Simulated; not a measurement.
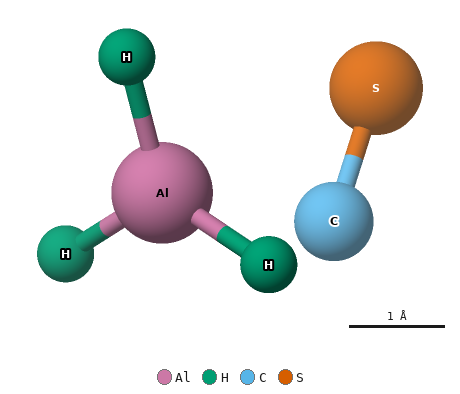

The structure as given in the input (ball-and-stick view, seen at a tilt). Sticks mark near contacts. Bond lengths as drawn: Al–H 1.57 to 1.58 Å and C–S 1.53 Å.

# Run report: CH₃AlS, single-point calculation

- system: CH₃AlS, SMILES [AlH3].[C-]#[S+]
- method: RPBE/6-311+G**, RKS, dispersion D3(BJ)-ATM

The input:
```yaml
basis:
  gaussian:
    orbitals: 6-311+G_st__st_.json
crystal:
  periodic: [false, false, false]
  atoms:
    - {symbol: Al, position_ang: [0.461070, -0.463990, 0.263150]}
    - {symbol: H, position_ang: [1.099570, 0.245010, 1.505930]}
    - {symbol: H, position_ang: [-0.727650, -1.454720, 0.574310]}
    - {symbol: H, position_ang: [1.293020, -0.383080, -1.075750]}
    - {symbol: C, position_ang: [-1.488030, 0.855360, -1.266540]}
    - {symbol: S, position_ang: [-1.708860, 2.237410, -0.639600]}
hamiltonian:
  xc: {name: RPBE}
  dispersion: d3bjatm
```

Machine: 1 thread of Intel Xeon @ 2.50GHz (Skylake/Cascade Lake), 189 GiB of memory available, shared host.

Command:
```bash
dft run input.yaml --threads 1 --pin off --max-ram 2610MiB --events-out events.jsonl --progress --plain --runs-dir runs
```

Output:
```
Functional definition: RPBE
  name "RPBE"
  parameter kappa = 0.804
  parameter beta = 0.06672455060314922
  exchange = rpbe_x(kappa = kappa, mu = beta*pi^2/3)
  correlation = pbe_c(beta = beta)
833 factors; their error is unknown
mean field evaluation 1: about -18503.7335 eV, gradient 6.3e1 eV
mean field evaluation 2: about -18445.7139 eV, gradient 1.3e2 eV
mean field evaluation 4: about -18514.0782 eV, gradient 5.7e0 eV
mean field evaluation 8: about -18514.2282 eV, gradient 1.1e-1 eV
mean field evaluation 16: about -18514.2101 eV, gradient 5.2e-5 eV
mean field -18514.21013253 eV, -680.3846729881 hartree, gradient 5.2e-5 eV, S^2 0.000000; 0 other end points of the search recorded, 0 dependent functions left out
reference -18514.21020859 eV, -680.3846757831 hartree; 19, 19 occupied and 83, 83 virtual orbitals, 833 factors
Total energy: -18514.89977056 eV, -680.4100167181 hartree
```

Summary:

- outcome: converged
- total energy: −680.410017 hartree
- SCF energy: −680.384676 hartree
- dispersion energy: −0.025341 hartree
- basis functions: 102
- SCF solution under orbital rotations: stable
- wall time: 3.3 s
- peak memory: 0.13 GiB
